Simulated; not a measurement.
# W2NS2 MXene under honeycomb AsN, AC: dipole of the cell against applied field, fitted and tested on a withheld row

System: W2NS2 MXene under honeycomb AsN, AC, 2 S, 2 W, 2 N and 1 As in the cell. Cell as run: a = 2.865, b = 2.865, c = 27.798 Å, angles 90.0, 90.0, 120.0°, 7 atoms. From the study “Stack of W2NS2 MXene under honeycomb AsN, shifted by two thirds of the diagonal in a perpendicular field”.

Method: plane-wave DFT, RPBE-D3(BJ), built-in PAW; response to a field along the normal, atoms held. There is no gap over 0.03 eV, with or without the field. The main runs have no spin polarisation; a magnetic state could lie lower and would change these results. Spin-orbit coupling is left out, which matters for the bands of elements this heavy. RPBE with D3(BJ) overbinds, and the relaxed cell is some per cent too small.

Results; the value marked ? is withheld:

```csv
applied field (V/Å),dipole of the cell (e·Å)
-0.25,?
-0.03,0.0256
0,0.0401
0.03,0.0545
0.15,0.1122
0.25,0.1602
```

Choose a law, fit it, and give the withheld dipole of the cell (applied field = -0.25 V/Å).

**Law.** In a weak field the induced dipole is proportional to the field, so the points should lie on a straight line whose intercept is the permanent dipole. In symbols, p = c0 + c1 F, with dipole of the cell in e·Å.

**Fit.** Least squares on 5 rows: the means are 0.08 for F and 0.07852 for the value; the sums about the means are Sxx = 0.0548 and Sxy = 0.026339. So c1 = Sxy/Sxx = 0.480639 and c0 = 0.07852 − c1 × 0.08 = 0.040069.

```
applied field (V/Å)  computed      fit  computed − fit
              -0.03    0.0256  0.02565        -0.00005
                  0    0.0401  0.04007         0.00003
               0.03    0.0545  0.05449         0.00001
               0.15    0.1122  0.11216         0.00004
               0.25    0.1602  0.16023        -0.00003
```

The slope, 0.481 e Å²/V, is the response of the cell; times 14.40 eV Å it is a polarisability volume α of 6.92 Å³. Over the cell's area of 7.109 Å², 4πα/A = 12.2 Å, which in a slab model is d (1 − 1/ε).

**Prediction.** At applied field = -0.25 V/Å the law predicts -0.08009 e·Å. The computed value is -0.0804 e·Å, 0.00031 below the prediction (0.4 % of it). The row lies beyond the fitted rows, so this is an extrapolation. The miss is 9.2 times the rms residual of the fit, 0.00003.

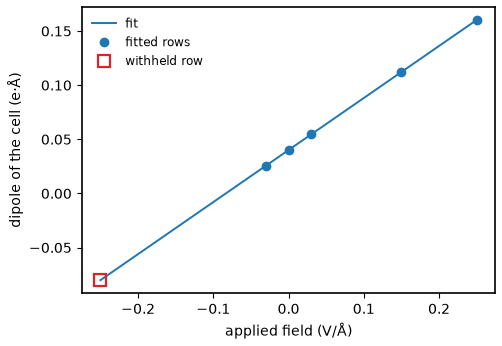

The rows, the fitted law and the withheld row.

Wall times in the study that this comes from, which may hold more runs than are used here (RPBE-D3(BJ), AsW2S2N2, 7 atoms, k-mesh 18×18×1, cutoff 420 eV):

| run | hardware | runs | wall time |
| --- | --- | --- | --- |
| SCF, bands and DOS | 2 threads of Arm Neoverse N1, shared host | 2 | 2.1 to 4.4 min each |
| SCF and bands | 2 threads of Arm Neoverse N1, shared host | 3 | 2.4 to 3.2 min each |
| SCF and bands | 2 threads of Arm Neoverse N1, overloaded host | 1 | 3.5 min |

[Logs are printed without paths, hosts, clocks, repeated set-up lines and the standing remarks that a program may print on its own settings, such as how far it seeks lower states.]

[Hosts, paths, dates, database ids (printed as entryN), source tags and the programs' standing remarks are cut or masked in the printed files.]

[Maps of the electrostatic potential energy from the program leave out the sawtooth potential of an applied field or a dipole correction, so their vacuum need not be flat; planar profiles and work functions include it.]
